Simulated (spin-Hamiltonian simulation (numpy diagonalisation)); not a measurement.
# Angular dependence of the EPR lines of Mn²⁺

Each point is a computed resonance of Mn²⁺ at 9.4 GHz for one direction of the field in the zy plane; larger points absorb more strongly. Spin S = 5/2; g = 2.0031; D = −2990 MHz; E = −167 MHz. Nuclei are left out.

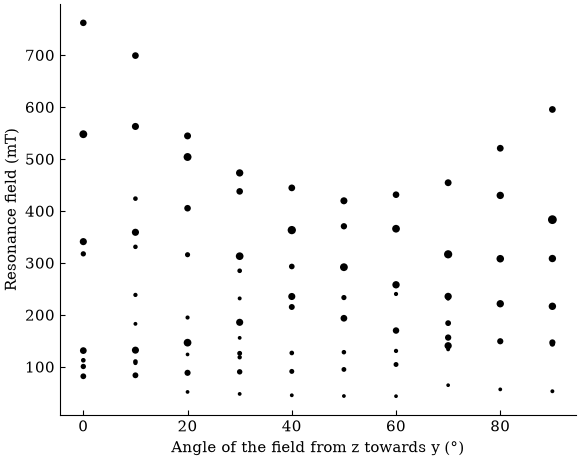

A spin of 5/2 has five allowed transitions in a strong field; where the zero-field splitting mixes the levels, further weak ones appear. With the field along z the lines run from 81.6 to 762.0 mT.
